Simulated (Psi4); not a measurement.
**C4H6 (1,2-butadiene): M06-L/cc-pVDZ**

Aim: the energy change on altering one bond length of C4H6 (1,2-butadiene) at M06-L/cc-pVDZ, from 2 runs. 

The results are computed with Psi4 1.11.

**1. The structure to begin with**

The species is C4H6 (10 atoms), meant as a singlet with charge 0. As SMILES, `C=C=CC`. Geometry: relaxed at PBE0-D4/def2-TZVP.

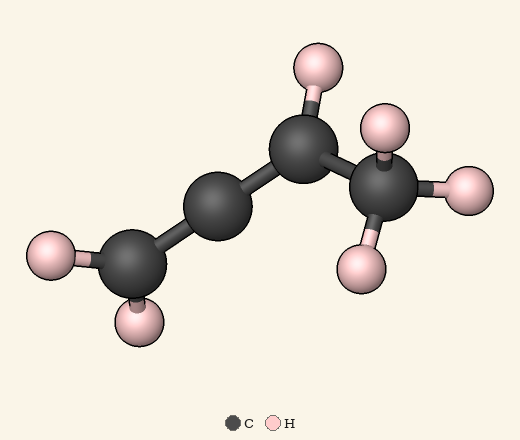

The structure, seen from a chosen angle (carbon dark grey, hydrogen pink).

**2. Energy and gradient at M06-L/cc-pVDZ**

The input, c4h6.xyz:

```xyz
10
C4H6
C     -1.028170     1.640200    -0.807680
C     -0.215030     0.655980    -0.558970
C      0.595630    -0.329840    -0.305630
C      0.514080    -1.216670     0.898340
H     -1.938560     1.489100    -1.379480
H     -0.821990     2.645600    -0.453790
H      1.393720    -0.527930    -1.019220
H      0.380720    -2.261210     0.601840
H     -0.317990    -0.932190     1.542300
H      1.437620    -1.163020     1.482300
```

The input, run.py:

```python
import psi4

psi4.set_memory('2200 MB')
psi4.set_num_threads(1)
psi4.core.set_output_file('output.dat', False)

with open('c4h6.xyz') as f:
    atoms = ''.join(f.readlines()[2:])
geom = psi4.geometry('0 1\n' + atoms + 'symmetry c1')

psi4.set_options(dict(puream=True, e_convergence=1e-09, d_convergence=1e-08, scf_type='pk', dft_radial_points=99, dft_spherical_points=590))

e_tot, wfn = psi4.gradient('m06-l/cc-pVDZ', molecule=geom, return_wfn=True)
psi4.oeprop(wfn, 'QUADRUPOLE', 'DIPOLE', 'MULLIKEN_CHARGES')
print('gradient / Eh bohr^-1')
print(e_tot.np.round(6))
print(f'energy = {wfn.energy():.10f} Eh')
```

Launch:

```bash
$ python run.py
```

output.dat:

```text
[...]
  Running in c1 symmetry.
[...]
  Nuclear repulsion =  102.773155451458933
[...]
  Multiplicity = 1
[...]
  Nalpha       = 15
  Nbeta        = 15
[...]
    Number of basis functions: 86
[...]
   @RKS iter   1:  -155.59322088097309   -2.92723e-01   8.91237e-03 ADIIS/DIIS
[...]
   @RKS iter  12:  -155.95778712508906   -4.54747e-12   6.99339e-09 DIIS
[...]
    Orbital Energies [Eh]
    ---------------------
    Doubly Occupied:
       1A    -10.065098     2A    -10.064039     3A    -10.060547
       4A    -10.057532     5A     -0.765737     6A     -0.699824
       7A     -0.614926     8A     -0.474579     9A     -0.421450
      10A     -0.402623    11A     -0.381804    12A     -0.375876
      13A     -0.337780    14A     -0.236746    15A     -0.223776
[...]
  @RKS Final Energy:  -155.95778712508906
   => Energetics <=
    Nuclear Repulsion Energy =            102.7731554514589334
    One-Electron Energy =                -411.4285458394247144
    Two-Electron Energy =                 176.5991752838137359
    DFT Exchange-Correlation Energy =     -23.9015720209370066
    Empirical Dispersion Energy =           0.0000000000000000
    VV10 Nonlocal Energy =                  0.0000000000000000
    Total Energy =                       -155.9577871250890553
[...]
  -Total Gradient:
     Atom            X                  Y                   Z
    ------   -----------------  -----------------  -----------------
       1        0.002960477677    -0.003567521644     0.000893965858
       2        0.000985298147    -0.001676523435     0.000913454801
       3       -0.003681606782     0.008637096717    -0.006328800555
       4       -0.000754082638    -0.003355578848     0.005030237910
       5        0.004916893012    -0.000097801290     0.002905699223
       6       -0.000296035696    -0.005513037283    -0.001480386257
       7       -0.004282489747     0.001310464084     0.003555828003
       8        0.000306065407     0.004273843335     0.000265100666
       9        0.003129452171    -0.000578054899    -0.003049277107
      10       -0.003267311561     0.000564690172    -0.002723034082
[...]
 Multipole Moments:
 ------------------------------------------------------------------------------------
     Multipole            Electronic (a.u.)      Nuclear  (a.u.)        Total (a.u.)
 ------------------------------------------------------------------------------------
 L = 1.  Multiply by 2.5417464519 to convert [e a0] to [Debye]
 Dipole X            :         -0.2031393            0.2778785            0.0747392
 Dipole Y            :          1.4073899           -1.5603883           -0.1529984
 Dipole Z            :         -1.5100659            1.6109302            0.1008643
 Magnitude           :                                                    0.1979093
 L = 2.  Multiply by 1.3450342976 to convert [e a0^2] to [Debye ang]
 Quadrupole XX       :        -85.6475034           67.8837130          -17.7637904
 Quadrupole XY       :         84.0157591          -85.1719655           -1.1562064
[...]
  Mulliken Charges: (a.u.)
   Center  Symbol    Alpha    Beta     Spin     Total
       1     C     3.06293  3.06293  0.00000 -0.12586
       2     C     2.98233  2.98233  0.00000  0.03534
       3     C     3.12978  3.12978  0.00000 -0.25955
       4     C     3.02111  3.02111  0.00000 -0.04222
       5     H     0.45992  0.45992  0.00000  0.08016
       6     H     0.45993  0.45993  0.00000  0.08015
       7     H     0.47080  0.47080  0.00000  0.05840
       8     H     0.46873  0.46873  0.00000  0.06253
       9     H     0.47575  0.47575  0.00000  0.04850
      10     H     0.46872  0.46872  0.00000  0.06257
[...]
```

Standard output:

```text
gradient / Eh bohr^-1
[[ 2.960e-03 -3.568e-03  8.940e-04]
 [ 9.850e-04 -1.677e-03  9.130e-04]
 [-3.682e-03  8.637e-03 -6.329e-03]
 [-7.540e-04 -3.356e-03  5.030e-03]
 [ 4.917e-03 -9.800e-05  2.906e-03]
 [-2.960e-04 -5.513e-03 -1.480e-03]
 [-4.282e-03  1.310e-03  3.556e-03]
 [ 3.060e-04  4.274e-03  2.650e-04]
 [ 3.129e-03 -5.780e-04 -3.049e-03]
 [-3.267e-03  5.650e-04 -2.723e-03]]
energy = -155.9577871251 Eh
```

Wall time 38 s (1 thread of Intel Xeon 6975P-C (Granite Rapids), shared host); peak memory 1.4 GiB.

**3. The distorted shape, same level**

The input, calc.in:

```
memory 2200 MB

molecule system {
  0 1
  C     -1.131253     1.137532    -0.984614
  C     -0.318113     0.153312    -0.735904
  C      0.492547    -0.832508    -0.482564
  C      0.410997    -1.719338     0.721406
  H     -2.041643     0.986432    -1.556414
  H     -0.821990     2.645600    -0.453790
  H      1.290637    -1.030598    -1.196154
  H      0.277637    -2.763878     0.424906
  H     -0.421073    -1.434858     1.365366
  H      1.334537    -1.665688     1.305366
  symmetry c1
  no_reorient
  no_com
}

set basis cc-pVDZ
set puream true
set e_convergence 1e-09
set d_convergence 1e-08
set scf_type pk
set dft_radial_points 99
set dft_spherical_points 590

E, wfn = gradient('m06-l', return_wfn=True)
oeprop(wfn, 'WIBERG_LOWDIN_INDICES', 'MULLIKEN_CHARGES', 'DIPOLE')
print_variables()
```

Launch:

```bash
$ psi4 -i calc.in -o calc.out -n 1
```

calc.out (excerpt; [...] marks lines left out):

```text
[...]
  Running in c1 symmetry.
[...]
  Nuclear repulsion =  101.251029447225150
[...]
  Multiplicity = 1
[...]
  Nalpha       = 15
  Nbeta        = 15
[...]
    Number of basis functions: 86
[...]
   @RKS iter   1:  -155.42320152606806   -2.56786e-01   9.59974e-03 DIIS/ADIIS
[...]
   @RKS iter  13:  -155.88378539438594   -9.23706e-12   8.13829e-09 DIIS
[...]
  @RKS Final Energy:  -155.88378539438594
   => Energetics <=
    Nuclear Repulsion Energy =            101.2510294472251502
    One-Electron Energy =                -408.3086803542054213
    Two-Electron Energy =                 174.9358764661021155
    DFT Exchange-Correlation Energy =     -23.7620109535077866
    Empirical Dispersion Energy =           0.0000000000000000
    VV10 Nonlocal Energy =                  0.0000000000000000
    Total Energy =                       -155.8837853943859386
[...]
  -Total Gradient:
     Atom            X                  Y                   Z
    ------   -----------------  -----------------  -----------------
       1       -0.020932658077    -0.065392705632    -0.027473734046
       2        0.009861138310    -0.023168088899     0.000986633664
       3       -0.007967229840     0.013523693163    -0.008949855650
       4        0.000223834169    -0.003860785250     0.005777860122
       5        0.005680754423    -0.009809352469     0.001130255556
       6        0.017840579537     0.082954672138     0.029665011465
       7       -0.004262015500     0.001695018017     0.003724924037
       8        0.000029686891     0.004289859883     0.000368875012
       9        0.003025394480    -0.000685906152    -0.002916118234
      10       -0.003510384520     0.000462062166    -0.002308713381
[...]
 Multipole Moments:
[...]
  Mulliken Charges: (a.u.)
   Center  Symbol    Alpha    Beta     Spin     Total
       1     C     3.14352  3.14352  0.00000 -0.28704
       2     C     2.92093  2.92093  0.00000  0.15815
       3     C     3.11686  3.11686  0.00000 -0.23373
       4     C     3.02206  3.02206  0.00000 -0.04413
       5     H     0.44886  0.44886  0.00000  0.10228
       6     H     0.47216  0.47216  0.00000  0.05568
       7     H     0.46834  0.46834  0.00000  0.06333
       8     H     0.46715  0.46715  0.00000  0.06569
       9     H     0.47360  0.47360  0.00000  0.05280
      10     H     0.46652  0.46652  0.00000  0.06697
[...]
```

It took 39 s on 1 thread of Intel Xeon 6975P-C (Granite Rapids), shared host; peak memory 1.4 GiB.

**4. Summary of results**

At M06-L/cc-pVDZ:

```
                                                         quantity          value
                                        first shape: total energy  -155.95779 Eh
                                       first shape: dipole moment         0.50 D
                                         first shape: HOMO energy       -6.09 eV
                                         first shape: LUMO energy       -0.11 eV
                                       first shape: HOMO–LUMO gap        5.98 eV
                            first shape: largest force on an atom     0.582 eV/Å
                                    distorted shape: total energy  -155.88379 Eh
                                   distorted shape: dipole moment         1.10 D
                                     distorted shape: HOMO energy       -6.15 eV
                                     distorted shape: LUMO energy       -1.55 eV
                                   distorted shape: HOMO–LUMO gap        4.60 eV
                        distorted shape: largest force on an atom     4.622 eV/Å
energy change with the C1–H6 bond stretched from 1.086 to 1.628 Å       2.014 eV
```

What this shows: With the C1–H6 bond stretched from 1.086 to 1.628 Å the energy rises by 2.01 eV (194 kJ/mol). The first shape isn't relaxed at this level, so the change isn't measured from a minimum. The largest force (first shape) is 0.58 eV/Å: the shape isn't a stationary point for this species at this level. Mulliken charges (first shape) run from -0.26 on C3 to +0.08 on H5.
